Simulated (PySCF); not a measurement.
# C3H6O2Si: core binding energies at several levels of theory, part 3 of 4

PySCF 2.14.0. Atoms count from 0.

## (6) Core-electron binding energies: HF, X2C

What the job is given:

```
{"job": {"kind": "xps", "xc": "HF"}, "charge": 0, "multiplicity": 1}
C     -1.793029    -0.549064    -0.120933
C     -1.616965     0.758195     0.114032
O     -0.437166     1.362089     0.403995
Si     0.981408     0.463393     0.285266
O      0.521328    -1.119759     0.411170
C     -0.718366    -1.593968    -0.070308
H     -2.805071    -0.889524    -0.352972
H     -2.453714     1.462953     0.088061
H      1.873542     0.807330     1.416946
H      1.616441     0.766538    -1.027164
H     -1.036128    -2.417360     0.593950
H     -0.579545    -2.047112    -1.072310
```

With the program's defaults for keys left out, this is: delta-SCF UKS HF, pcX-2 on the ionised atom, pcseg-1 elsewhere, spin-free X2C.

What it wrote:

```text
ground state, core basis on atom 0 (C), 149 functions
  cycle   1  E = -556.30043035  |g| = 6.88e-01
  cycle   2  E = -556.39355327  |g| = 3.72e-01
  cycle   3  E = -556.41985411  |g| = 7.81e-02
  cycle   4  E = -556.42151358  |g| = 1.80e-02
  cycle   5  E = -556.42161067  |g| = 4.46e-03
  cycle   6  E = -556.42161716  |g| = 1.22e-03
  cycle   7  E = -556.42161789  |g| = 5.06e-04
  cycle   8  E = -556.42161800  |g| = 1.40e-04
  E(ground) = -556.42161800 Eh
hole in C 1s of atom 0
  cycle   1  E = -545.18600988  |g| = 1.50e+00
  cycle   2  E = -545.49848449  |g| = 8.77e-01
  cycle   3  E = -545.74996497  |g| = 1.38e-01
  cycle   4  E = -545.75857135  |g| = 4.83e-02
  cycle   5  E = -545.75996401  |g| = 2.18e-02
  cycle   6  E = -545.76093955  |g| = 1.37e-02
  cycle   7  E = -545.76146442  |g| = 9.12e-03
  cycle   8  E = -545.76183553  |g| = 6.24e-03
  cycle   9  E = -545.76204836  |g| = 3.23e-03
  cycle  10  E = -545.76210167  |g| = 1.32e-03
  cycle  11  E = -545.76210921  |g| = 4.86e-04
  E(ion) = -545.76210921 Eh   <S^2> = 0.8488   hole on atom = 1.000   binding energy = 290.060 eV
ground state, core basis on atom 1 (C), 149 functions
  cycle   1  E = -556.42295470  |g| = 3.12e-02
  cycle   2  E = -556.42307733  |g| = 8.71e-03
  cycle   3  E = -556.42309260  |g| = 4.09e-03
  cycle   4  E = -556.42309656  |g| = 4.81e-04
  E(ground) = -556.42309656 Eh
hole in C 1s of atom 1
  cycle   1  E = -545.11352817  |g| = 1.49e+00
  cycle   2  E = -545.40269216  |g| = 9.19e-01
  cycle   3  E = -545.67485741  |g| = 1.38e-01
  cycle   4  E = -545.68466295  |g| = 4.15e-02
  cycle   5  E = -545.68635329  |g| = 2.54e-02
  cycle   6  E = -545.68814195  |g| = 1.93e-02
  cycle   7  E = -545.68970528  |g| = 1.63e-02
  cycle   8  E = -545.69109487  |g| = 1.38e-02
  cycle   9  E = -545.69304887  |g| = 6.45e-03
  cycle  10  E = -545.69333449  |g| = 2.06e-03
  cycle  11  E = -545.69334761  |g| = 1.04e-03
  cycle  12  E = -545.69334879  |g| = 5.09e-04
  cycle  13  E = -545.69334914  |g| = 2.00e-04
  E(ion) = -545.69334914 Eh   <S^2> = 1.0599   hole on atom = 1.000   binding energy = 291.971 eV
ground state, core basis on atom 2 (O), 149 functions
  cycle   1  E = -556.45462927  |g| = 4.06e-02
  cycle   2  E = -556.45480527  |g| = 1.01e-02
  cycle   3  E = -556.45482171  |g| = 5.86e-03
  cycle   4  E = -556.45482756  |g| = 7.56e-04
  cycle   5  E = -556.45482783  |g| = 2.77e-04
  E(ground) = -556.45482783 Eh
hole in O 1s of atom 2
  cycle   1  E = -535.86538283  |g| = 2.21e+00
  cycle   2  E = -536.37867649  |g| = 1.18e+00
  cycle   3  E = -536.68402273  |g| = 1.15e-01
  cycle   4  E = -536.68820582  |g| = 3.01e-02
  cycle   5  E = -536.68869143  |g| = 1.37e-02
  cycle   6  E = -536.68890069  |g| = 5.51e-03
  cycle   7  E = -536.68893606  |g| = 1.99e-03
  cycle   8  E = -536.68894266  |g| = 1.19e-03
  cycle   9  E = -536.68894658  |g| = 1.05e-03
  cycle  10  E = -536.68895022  |g| = 1.01e-03
  cycle  11  E = -536.68895633  |g| = 9.82e-04
  cycle  12  E = -536.68897738  |g| = 8.83e-04
  cycle  13  E = -536.68903151  |g| = 5.19e-04
  cycle  14  E = -536.68903944  |g| = 2.64e-04
  E(ion) = -536.68903944 Eh   <S^2> = 0.7859   hole on atom = 1.000   binding energy = 537.854 eV
ground state, core basis on atom 3 (Si), 160 functions
  cycle   1  E = -556.50124726  |g| = 8.90e-02
  cycle   2  E = -556.50179967  |g| = 3.27e-02
  cycle   3  E = -556.50195775  |g| = 1.24e-02
  cycle   4  E = -556.50198697  |g| = 1.22e-03
  cycle   5  E = -556.50198752  |g| = 4.58e-04
  E(ground) = -556.50198752 Eh
hole in Si 1s of atom 3
  cycle   1  E = -487.51298512  |g| = 4.32e+00
  cycle   2  E = -488.44533932  |g| = 9.94e-01
  cycle   3  E = -488.53854756  |g| = 1.15e-01
  cycle   4  E = -488.54207130  |g| = 4.77e-02
  cycle   5  E = -488.54294339  |g| = 8.53e-03
  cycle   6  E = -488.54299927  |g| = 3.34e-03
  cycle   7  E = -488.54301621  |g| = 1.58e-03
  cycle   8  E = -488.54302085  |g| = 7.58e-04
  cycle   9  E = -488.54302184  |g| = 3.53e-04
  E(ion) = -488.54302184 Eh   <S^2> = 0.7539   hole on atom = 1.000   binding energy = 1849.258 eV
hole in Si 2p of atom 3
  cycle   1  E = -552.23011002  |g| = 1.21e+00
  cycle   2  E = -552.50471259  |g| = 3.92e-01
  cycle   3  E = -552.53336121  |g| = 4.99e-02
  cycle   4  E = -552.53423062  |g| = 2.32e-02
  cycle   5  E = -552.53449301  |g| = 6.88e-03
  cycle   6  E = -552.53454350  |g| = 3.26e-03
  cycle   7  E = -552.53456247  |g| = 1.47e-03
  cycle   8  E = -552.53456638  |g| = 6.71e-04
  cycle   9  E = -552.53456707  |g| = 2.80e-04
  E(ion) = -552.53456707 Eh   <S^2> = 0.7559   hole on atom = 1.002   binding energy = 107.959 eV
  2p3/2 = 107.740 eV   2p1/2 = 108.335 eV
ground state, core basis on atom 4 (O), 149 functions
  cycle   1  E = -556.45453332  |g| = 3.89e-02
  cycle   2  E = -556.45468807  |g| = 9.50e-03
  cycle   3  E = -556.45470188  |g| = 5.22e-03
  cycle   4  E = -556.45470663  |g| = 6.54e-04
  cycle   5  E = -556.45470683  |g| = 2.54e-04
  E(ground) = -556.45470683 Eh
hole in O 1s of atom 4
  cycle   1  E = -535.88164671  |g| = 2.21e+00
  cycle   2  E = -536.40391736  |g| = 1.17e+00
  cycle   3  E = -536.69668195  |g| = 1.06e-01
  cycle   4  E = -536.69987305  |g| = 2.29e-02
  cycle   5  E = -536.70020779  |g| = 1.32e-02
  cycle   6  E = -536.70035973  |g| = 5.13e-03
  cycle   7  E = -536.70038876  |g| = 1.76e-03
  cycle   8  E = -536.70039152  |g| = 6.32e-04
  cycle   9  E = -536.70039193  |g| = 2.59e-04
  E(ion) = -536.70039193 Eh   <S^2> = 0.7685   hole on atom = 1.000   binding energy = 537.542 eV
ground state, core basis on atom 5 (C), 149 functions
  cycle   1  E = -556.42047114  |g| = 5.27e-02
  cycle   2  E = -556.42076080  |g| = 3.22e-02
  cycle   3  E = -556.42094170  |g| = 3.40e-03
  cycle   4  E = -556.42094490  |g| = 6.48e-04
  cycle   5  E = -556.42094508  |g| = 2.68e-04
  E(ground) = -556.42094508 Eh
hole in C 1s of atom 5
  cycle   1  E = -545.11597537  |g| = 1.49e+00
  cycle   2  E = -545.44858594  |g| = 8.05e-01
  cycle   3  E = -545.65761424  |g| = 1.35e-01
  cycle   4  E = -545.66488057  |g| = 4.12e-02
  cycle   5  E = -545.66581729  |g| = 1.87e-02
  cycle   6  E = -545.66638628  |g| = 1.16e-02
  cycle   7  E = -545.66676901  |g| = 4.86e-03
  cycle   8  E = -545.66683532  |g| = 2.52e-03
  cycle   9  E = -545.66685139  |g| = 1.71e-03
  cycle  10  E = -545.66686254  |g| = 1.42e-03
  cycle  11  E = -545.66687320  |g| = 1.22e-03
  cycle  12  E = -545.66688522  |g| = 1.04e-03
  cycle  13  E = -545.66690039  |g| = 7.66e-04
  cycle  14  E = -545.66690935  |g| = 4.86e-04
  E(ion) = -545.66690935 Eh   <S^2> = 0.8012   hole on atom = 1.000   binding energy = 292.632 eV
```

It took 30 s on 1 thread of Arm Neoverse V1, shared host; peak memory 0.6 GiB.

The holes in one table. −ε is the ground-state orbital energy:

```
       hole  stands for                                       environment  ΔSCF (eV; 2p as the shell's mean)  −ε (eV)   ⟨S²⟩
  C1s on C0          C0     β carbon of an enol-ether or enamine type C=C                             290.06    305.7  0.849
  C1s on C1          C1                      alkene carbon bearing oxygen                  291.97 (doubtful)    307.7  1.060
  O1s on O2          O2      oxygen bonded to C, Si, in a 6-membered ring                             537.85    560.3  0.786
Si1s on Si3         Si3  silicon bonded to 2 O, 2 H, in a 6-membered ring                            1849.26   1877.3  0.754
Si2p on Si3         Si3  silicon bonded to 2 O, 2 H, in a 6-membered ring                             107.94    116.2  0.756
  O1s on O4          O4      oxygen bonded to C, Si, in a 6-membered ring                             537.54    559.8  0.769
  C1s on C5          C5                       allylic sp3 CH2 bonded to O                             292.63    307.6  0.801
```

Doubtful: the ion did not converge, its hole moved, or its ⟨S²⟩ is well above 0.75. Rows just under that mark are hardly safer.

With the spin-orbit splitting: Si3 2p3/2 107.74, 2p1/2 108.33 eV. The table gives each 2p level as the mean over the whole 2p shell (two parts 2p3/2, one part 2p1/2), which differs a little from the single hole in the log.

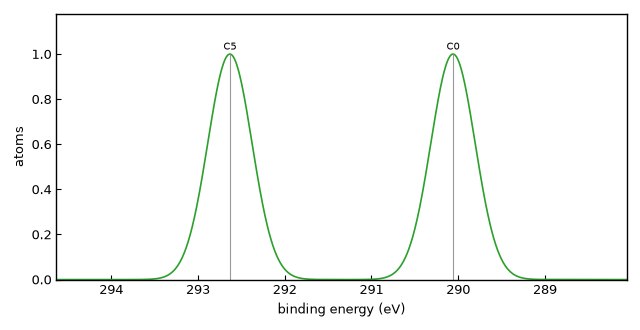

The C1s photoelectron lines, weighted by the number of atoms. Only 2 of the 3 C atoms are covered by sound results. Lines are broadened to a width of 0.60 eV (Gaussian).

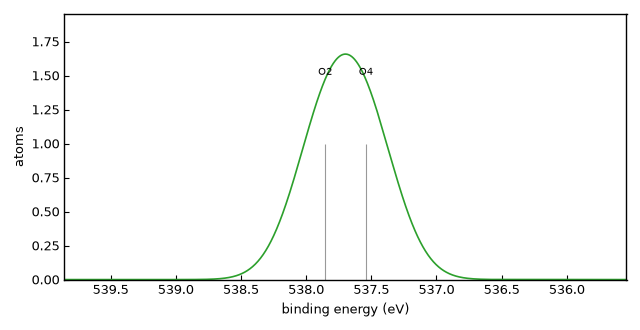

The O1s photoelectron lines, weighted by the number of atoms. Lines are broadened to a width of 0.60 eV (Gaussian).

## (7) Core holes by ΔSCF: SCAN, X2C

The job, as its differences from that of step 6:

```diff
@@ -1,2 +1,2 @@
-{"job": {"kind": "xps", "xc": "HF"}, "charge": 0, "multiplicity": 1}
+{"job": {"kind": "xps", "basis": "pcX-1"}, "charge": 0, "multiplicity": 1}
 C     -1.793029    -0.549064    -0.120933
```

Method: delta-SCF UKS SCAN, pcX-1 on the ionised atom, pcseg-1 elsewhere, spin-free X2C.

What it wrote:

```text
ground state, core basis on atom 0 (C), 128 functions
  cycle   1  E = -558.29233946  |g| = 8.03e-01
  cycle   2  E = -558.03006684  |g| = 1.41e+00
  cycle   3  E = -558.41070642  |g| = 1.67e-01
  cycle   4  E = -558.41524404  |g| = 8.88e-02
  cycle   5  E = -558.41705218  |g| = 3.40e-02
  cycle   6  E = -558.41733112  |g| = 9.82e-03
  cycle   7  E = -558.41735209  |g| = 3.44e-03
  cycle   8  E = -558.41735308  |g| = 7.32e-04
  cycle   9  E = -558.41735252  |g| = 1.30e-04
  E(ground) = -558.46244344 Eh
hole in C 1s of atom 0
  cycle   1  E = -547.17639311  |g| = 1.51e+00
  cycle   2  E = -546.11264442  |g| = 2.05e+00
  cycle   3  E = -547.58918561  |g| = 6.22e-01
  cycle   4  E = -547.67623696  |g| = 4.35e-01
  cycle   5  E = -547.74750389  |g| = 9.03e-02
  cycle   6  E = -547.74960008  |g| = 5.50e-02
  cycle   7  E = -547.75074881  |g| = 6.04e-03
  cycle   8  E = -547.75078151  |g| = 3.41e-03
  cycle   9  E = -547.75079401  |g| = 2.86e-03
  cycle  10  E = -547.75080109  |g| = 8.69e-04
  cycle  11  E = -547.75080390  |g| = 3.89e-04
  E(ion) = -547.79526105 Eh   <S^2> = 0.7823   hole on atom = 1.000   binding energy = 290.269 eV
ground state, core basis on atom 1 (C), 128 functions
  cycle   1  E = -558.41615108  |g| = 5.12e-02
  cycle   2  E = -558.41368274  |g| = 1.08e-01
  cycle   3  E = -558.41671545  |g| = 1.31e-02
  cycle   4  E = -558.41674541  |g| = 6.91e-03
  cycle   5  E = -558.41675324  |g| = 1.32e-03
  cycle   6  E = -558.41675514  |g| = 3.90e-04
  E(ground) = -558.46161178 Eh
hole in C 1s of atom 1
  cycle   1  E = -547.10984595  |g| = 1.51e+00
  cycle   2  E = -545.51198252  |g| = 2.28e+00
  cycle   3  E = -547.53901081  |g| = 5.49e-01
  cycle   4  E = -547.59928463  |g| = 4.48e-01
  cycle   5  E = -547.67438653  |g| = 1.22e-01
  cycle   6  E = -547.68014954  |g| = 3.21e-02
  cycle   7  E = -547.68065085  |g| = 1.51e-02
  cycle   8  E = -547.68078490  |g| = 1.18e-02
  cycle   9  E = -547.68090743  |g| = 4.56e-03
  cycle  10  E = -547.68098624  |g| = 3.04e-03
  cycle  11  E = -547.68100605  |g| = 1.15e-03
  cycle  12  E = -547.68100708  |g| = 5.93e-04
  cycle  13  E = -547.68100833  |g| = 3.16e-04
  E(ion) = -547.72518903 Eh   <S^2> = 0.8215   hole on atom = 1.000   binding energy = 292.153 eV
ground state, core basis on atom 2 (O), 128 functions
  cycle   1  E = -558.41949284  |g| = 4.00e-02
  cycle   2  E = -558.41854113  |g| = 6.83e-02
  cycle   3  E = -558.41974444  |g| = 1.58e-02
  cycle   4  E = -558.41979805  |g| = 7.96e-03
  cycle   5  E = -558.41981012  |g| = 1.81e-03
  cycle   6  E = -558.41981136  |g| = 2.34e-04
  E(ground) = -558.46163839 Eh
hole in O 1s of atom 2
  cycle   1  E = -537.80158620  |g| = 2.23e+00
  cycle   2  E = -537.01804039  |g| = 2.33e+00
  cycle   3  E = -538.38716883  |g| = 6.92e-01
  cycle   4  E = -538.46768963  |g| = 5.33e-01
  cycle   5  E = -538.61971967  |g| = 7.15e-02
  cycle   6  E = -538.62146207  |g| = 2.48e-02
  cycle   7  E = -538.62173530  |g| = 1.06e-02
  cycle   8  E = -538.62177428  |g| = 5.87e-03
  cycle   9  E = -538.62179167  |g| = 1.78e-03
  cycle  10  E = -538.62179890  |g| = 1.21e-03
  cycle  11  E = -538.62180314  |g| = 1.02e-03
  cycle  12  E = -538.62181256  |g| = 7.43e-04
  cycle  13  E = -538.62181705  |g| = 3.97e-04
  E(ion) = -538.66568949 Eh   <S^2> = 0.7653   hole on atom = 1.000   binding energy = 538.675 eV
ground state, core basis on atom 3 (Si), 140 functions
  cycle   1  E = -558.51619792  |g| = 1.85e-01
  cycle   2  E = -558.51609121  |g| = 5.32e-02
  cycle   3  E = -558.51565065  |g| = 6.51e-02
  cycle   4  E = -558.51639197  |g| = 1.62e-02
  cycle   5  E = -558.51643471  |g| = 5.64e-03
  cycle   6  E = -558.51644330  |g| = 6.07e-04
  cycle   7  E = -558.51644377  |g| = 1.01e-04
  E(ground) = -558.51994213 Eh
hole in Si 1s of atom 3
  cycle   1  E = -489.54339867  |g| = 4.35e+00
  cycle   2  E = -488.57121061  |g| = 2.41e+00
  cycle   3  E = -487.25842015  |g| = 1.95e+00
  cycle   4  E = -490.48458494  |g| = 4.31e-01
  cycle   5  E = -490.53573261  |g| = 3.23e-01
  cycle   6  E = -490.57248762  |g| = 1.54e-01
  cycle   7  E = -490.58240171  |g| = 4.18e-02
  cycle   8  E = -490.58293534  |g| = 2.30e-02
  cycle   9  E = -490.58315175  |g| = 4.82e-03
  cycle  10  E = -490.58315802  |g| = 3.25e-03
  cycle  11  E = -490.58316345  |g| = 4.22e-04
  E(ion) = -490.59422651 Eh   <S^2> = 0.7520   hole on atom = 1.000   binding energy = 1848.353 eV
hole in Si 2p of atom 3
  cycle   1  E = -554.20209909  |g| = 1.23e+00
  cycle   2  E = -553.31266930  |g| = 1.47e+00
  cycle   3  E = -554.31779252  |g| = 5.59e-01
  cycle   4  E = -554.50187130  |g| = 1.25e-01
  cycle   5  E = -554.49841962  |g| = 1.60e-01
  cycle   6  E = -554.50926454  |g| = 4.67e-02
  cycle   7  E = -554.51035147  |g| = 1.28e-02
  cycle   8  E = -554.51040941  |g| = 5.25e-03
  cycle   9  E = -554.51042095  |g| = 1.05e-03
  cycle  10  E = -554.51042121  |g| = 6.25e-04
  cycle  11  E = -554.51042097  |g| = 9.41e-05
  E(ion) = -554.52451705 Eh   <S^2> = 0.7512   hole on atom = 1.003   binding energy = 108.721 eV
  2p3/2 = 108.447 eV   2p1/2 = 109.074 eV
ground state, core basis on atom 4 (O), 128 functions
  cycle   1  E = -558.41903567  |g| = 3.56e-02
  cycle   2  E = -558.41908691  |g| = 2.61e-02
  cycle   3  E = -558.41925630  |g| = 9.60e-03
  cycle   4  E = -558.41926920  |g| = 5.26e-03
  cycle   5  E = -558.41927318  |g| = 1.32e-03
  cycle   6  E = -558.41927322  |g| = 4.24e-04
  E(ground) = -558.46122905 Eh
hole in O 1s of atom 4
  cycle   1  E = -537.81759292  |g| = 2.22e+00
  cycle   2  E = -536.76825991  |g| = 2.42e+00
  cycle   3  E = -538.41194307  |g| = 6.98e-01
  cycle   4  E = -538.51691612  |g| = 4.99e-01
  cycle   5  E = -538.60948605  |g| = 2.11e-01
  cycle   6  E = -538.62977733  |g| = 5.12e-02
  cycle   7  E = -538.63097782  |g| = 1.01e-02
  cycle   8  E = -538.63099901  |g| = 8.68e-03
  cycle   9  E = -538.63103710  |g| = 1.55e-03
  cycle  10  E = -538.63103925  |g| = 6.50e-04
  cycle  11  E = -538.63104080  |g| = 4.56e-04
  E(ion) = -538.67482928 Eh   <S^2> = 0.7622   hole on atom = 1.000   binding energy = 538.415 eV
ground state, core basis on atom 5 (C), 128 functions
  cycle   1  E = -558.41569479  |g| = 3.79e-02
  cycle   2  E = -558.41531136  |g| = 5.52e-02
  cycle   3  E = -558.41594946  |g| = 9.14e-03
  cycle   4  E = -558.41595968  |g| = 5.93e-03
  cycle   5  E = -558.41596732  |g| = 1.90e-03
  cycle   6  E = -558.41596767  |g| = 3.30e-04
  E(ground) = -558.46020349 Eh
hole in C 1s of atom 5
  cycle   1  E = -547.10637161  |g| = 1.50e+00
  cycle   2  E = -544.98471172  |g| = 2.44e+00
  cycle   3  E = -547.38617964  |g| = 7.71e-01
  cycle   4  E = -547.54935280  |g| = 5.23e-01
  cycle   5  E = -547.65326778  |g| = 1.37e-01
  cycle   6  E = -547.65776360  |g| = 9.15e-02
  cycle   7  E = -547.66114685  |g| = 1.18e-02
  cycle   8  E = -547.66121602  |g| = 6.06e-03
  cycle   9  E = -547.66123923  |g| = 3.53e-03
  cycle  10  E = -547.66124846  |g| = 1.65e-03
  cycle  11  E = -547.66125194  |g| = 8.11e-04
  cycle  12  E = -547.66125260  |g| = 4.08e-04
  E(ion) = -547.70500429 Eh   <S^2> = 0.7724   hole on atom = 1.000   binding energy = 292.664 eV
```

It took 36 s on 1 thread of Arm Neoverse V1, shared host; peak memory 0.6 GiB.

Binding energies by hole, beside the orbital energy of the ground state; the difference holds orbital relaxation and, for a density functional, its self-interaction error:

```
       hole  stands for                                       environment  ΔSCF (eV; 2p as the shell's mean)  −ε (eV)   ⟨S²⟩
  C1s on C0          C0     β carbon of an enol-ether or enamine type C=C                             290.27    273.5  0.782
  C1s on C1          C1                      alkene carbon bearing oxygen                             292.15    275.3  0.821
  O1s on O2          O2      oxygen bonded to C, Si, in a 6-membered ring                             538.68    517.0  0.765
Si1s on Si3         Si3  silicon bonded to 2 O, 2 H, in a 6-membered ring                            1848.35   1794.7  0.752
Si2p on Si3         Si3  silicon bonded to 2 O, 2 H, in a 6-membered ring                             108.66     97.4  0.751
  O1s on O4          O4      oxygen bonded to C, Si, in a 6-membered ring                             538.42    516.6  0.762
  C1s on C5          C5                       allylic sp3 CH2 bonded to O                             292.66    275.4  0.772
```

With the spin-orbit splitting: Si3 2p3/2 108.45, 2p1/2 109.07 eV. The table gives each 2p level as the mean over the whole 2p shell (two parts 2p3/2, one part 2p1/2), which differs a little from the single hole in the log.

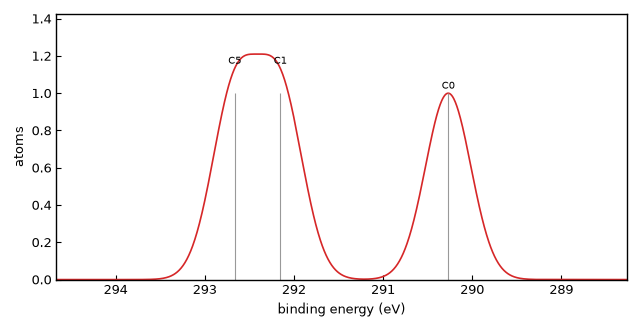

The C1s photoelectron lines, weighted by the number of atoms. Lines are broadened to a width of 0.60 eV (Gaussian).

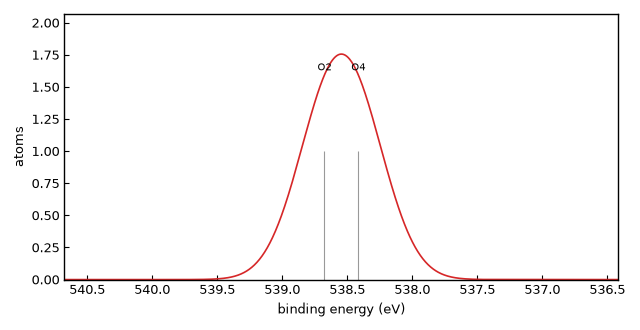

The O1s photoelectron lines, weighted by the number of atoms. Lines are broadened to a width of 0.60 eV (Gaussian).

(Continued in part 4 of 4.)
